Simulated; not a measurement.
# Strength of the C–H bond: C4H9 → C4H8 + H

Species: C4H9 (2-butyl radical) `C[CH]CC`, doublet; C4H8 (cis-2-butene) `C/C=C\C`, singlet; H atom, doublet. 

Shapes, held fixed at every level: PBE0-D4/def2-TZVP. Flexible molecules stand in one conformer, not always the lowest. Programs: an electronic-structure code. The zero-point and thermal change to 298 K, harmonic and unscaled (PBE0-D4/def2-TZVP), is -18.7 kJ/mol.

| level | kind | ΔH(298 K) (kJ/mol) | less CCSD(T)/CBS estimate | core time (sum over the molecules) |
| --- | --- | --- | --- | --- |
| MP2/def2-TZVPP | perturbation theory | +127.3 | -17.1 | – |
| SPW92/def2-TZVPP | LDA | +159.7 | +15.3 | 13 s |
| PBE-D4/def2-TZVPP | GGA | +143.3 | -1.1 | 24 s |
| r2SCAN0-D4/def2-TZVPP | global hybrid | +173.6 | +29.2 | 49 s |
| wB97X-V/def2-TZVPP | range-separated hybrid | +154.0 | +9.6 | 68 s |
| B2PLYP/def2-TZVPP | double hybrid | +144.7 | +0.3 | 42 s |
| CCSD(T)/def2-TZVPP | coupled cluster or CI | +144.0 | -0.4 | 1.7 h |
| CCSD(T)/CBS estimate | coupled cluster or CI | +144.4 | 0.0 | 1.8 h |

The highest level, CCSD(T)/CBS estimate, gives ΔH(298 K) = +144.4 kJ/mol; the levels span +127.3 to +173.6. A fragment pairs its electrons up again, so this isn't a typical strength of such a bond. The column of differences is taken from that level and isn't an error. No measured value is set beside it here. Open shells run unrestricted. The CBS estimate extrapolates MP2 from def2-TZVPP and def2-QZVPP and adds CCSD(T) − MP2 in the triple-zeta set, cores frozen. Core time is wall time times threads, on shared x86 and Arm servers, and rough.

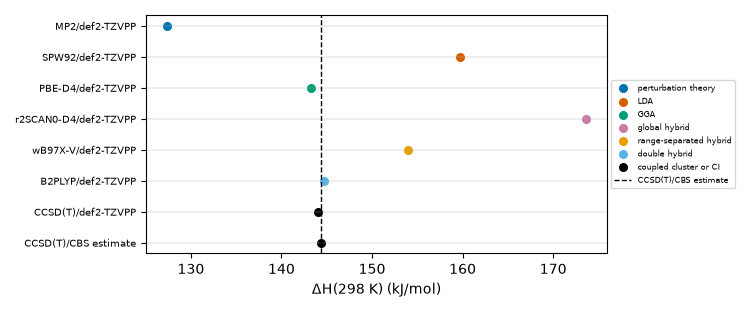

The values of the table, level by level.

Timing: 20 of the runs behind this (inputs of 11 to 13 atoms) needed 0.95 s to 24 min of wall time each (median 5.2 s), on 4 threads of Arm Neoverse V1 or Intel Xeon Platinum 8488C (where recorded). For example: PBE-D4/def2-TZVPP single point (3 runs), 1.9 to 3.9 s each; CCSD(T)/def2-TZVPP single point (3 runs), 75 s to 24 min each. Each time covers all that its run computed. Some hosts were shared, so the times are rough. The program was a development build.
